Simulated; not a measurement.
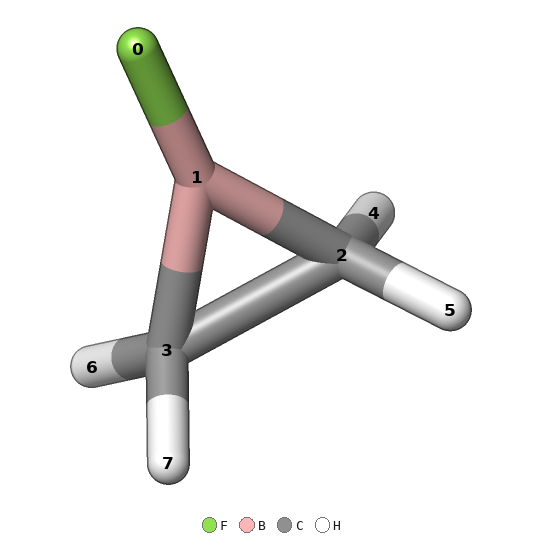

Starting geometry of the run. Atoms are numbered from 0, in the order of the input.

The calculation was set up as follows.

```yaml
crystal:
  periodic: [false, false, false]
  atoms:
    - {symbol: F, position_ang: [-2.203012, 0.490741, 0.315766]}
    - {symbol: B, position_ang: [-0.937673, 0.206290, 0.131257]}
    - {symbol: C, position_ang: [0.493240, 0.686321, 0.075813]}
    - {symbol: C, position_ang: [0.115236, -0.832251, -0.175071]}
    - {symbol: H, position_ang: [0.869326, 1.236740, -0.782178]}
    - {symbol: H, position_ang: [1.050457, 0.899797, 0.983833]}
    - {symbol: H, position_ang: [0.261481, -1.203929, -1.185535]}
    - {symbol: H, position_ang: [0.443044, -1.541011, 0.580414]}
basis:
  gaussian: {orbitals: def2-SVP}
hamiltonian: {xc: {name: revPBE}, dispersion: d3bjatm}
md: {timestep: 1 fs, n_steps: 20, ensemble: nvt_nose_hoover, temperature: 300, initial_velocities: maxwell_boltzmann, seed: 832}
```

It was started with:

```sh
dft run in.yaml --threads 2 --pin off --events-out ev --progress --plain --max-ram 4352MiB
```

What the program printed (its end):

```
mean field -5526.41067616 eV, -203.0918464133 hartree, gradient 7.7e-6 eV, S^2 0.000000; 0 other end points of the search recorded, 0 dependent functions left out
the calculation of the forces begins
reference -5526.41071441 eV, -203.0918478188 hartree; 15, 15 occupied and 61, 61 virtual orbitals, 850 factors
md step    19: t =    19.00 fs  T =   141.7 K  F+E_penalty+E_count = -5526.70654975 eV  E_kin = 0.109868 eV  conserved = -5526.59815457 eV  (29 SCF iters, 3 dispersion substeps)
these checks for a lower state are left out or cut short: starts, cluster_reference, orbital_swaps, neighbouring_geometries, increment
850 factors; their error is unknown
mean field -5526.40100593 eV, -203.0914910388 hartree, gradient 7.6e-6 eV, S^2 0.000000; 0 other end points of the search recorded, 0 dependent functions left out
the calculation of the forces begins
reference -5526.40104412 eV, -203.0914924422 hartree; 15, 15 occupied and 61, 61 virtual orbitals, 850 factors
850 factors; their error is unknown
mean field -5526.40100593 eV, -203.0914910388 hartree, gradient 2.1e-5 eV, S^2 0.000000; 1 other end points of the search recorded, 0 dependent functions left out
the calculation of the forces begins
reference -5526.40104412 eV, -203.0914924422 hartree; 15, 15 occupied and 61, 61 virtual orbitals, 850 factors
md step    20: t =    20.00 fs  T =   132.1 K  F+E_penalty+E_count = -5526.69747517 eV  E_kin = 0.102419 eV  conserved = -5526.59669476 eV  (27 SCF iters, 3 dispersion substeps)
Total energy: -5526.69751335 eV, -203.1023874856 hartree
Atom 0 at    -2.267373     0.487265     0.310246 Å, force     1.957658    -0.208472    -0.166046 eV/Å
Atom 1 at    -0.916711     0.223551     0.155526 Å, force    -1.335948     0.148219     0.208957 eV/Å
Atom 2 at     0.564160     0.687108     0.086851 Å, force    -1.701667    -1.283956     0.829160 eV/Å
Atom 3 at     0.123313    -0.844379    -0.195076 Å, force    -0.051026     0.965859     0.270695 eV/Å
Atom 4 at     0.708040     1.224342    -0.818854 Å, force     0.629915     0.931178    -1.244816 eV/Å
Atom 5 at     1.235007     0.893985     0.914682 Å, force     0.359221     0.255037     0.343614 eV/Å
Atom 6 at     0.343455    -1.215728    -1.196853 Å, force     0.010399    -0.417543    -0.269344 eV/Å
Atom 7 at     0.384760    -1.495455     0.648163 Å, force     0.131448    -0.390322     0.027780 eV/Å
Dipole moment:     0.240272    -0.043353    -0.030424 e Å
```

The calculation finished and met its thresholds.

Timing: the run behind this (8 atoms in its input) needed 20 s on 2 threads of Arm Neoverse V1. The host was shared, and the program was a development build.
